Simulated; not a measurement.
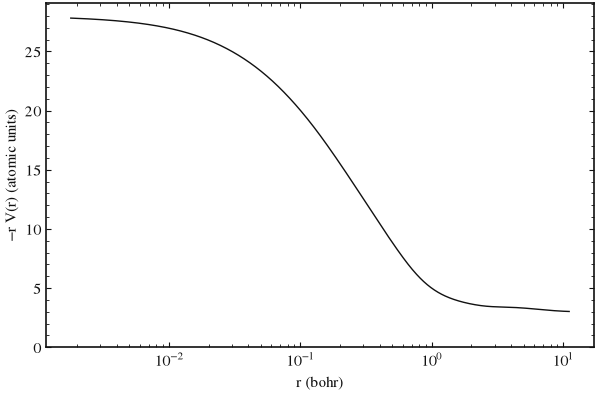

System: the nickel ion Ni³⁺, configuration [Ne] 3s1.75 3p6 3d7 4d0.25. Theory: non-relativistic Kohn-Sham, LDA (Slater exchange, VWN5 correlation), spin-unpolarised, spherical densities, point nucleus (computed with the in-house radial solver).

The plot shows the screened charge −r V(r) of the Kohn-Sham potential.

Question: What does the plot show?

Answer: Close to the nucleus it reaches 27.8, near the nuclear charge 28. It falls through 15.5, midway between the nuclear and the ionic charge, at r = 0.20 bohr, and stands at 3.03 at the end of the plot (r = 11 bohr); the net charge is +3. The exact potential would level off one unit above the net charge.

Time and hardware: the run behind this took 0.08 s on one thread of Arm Neoverse V2. The host was shared with other jobs.
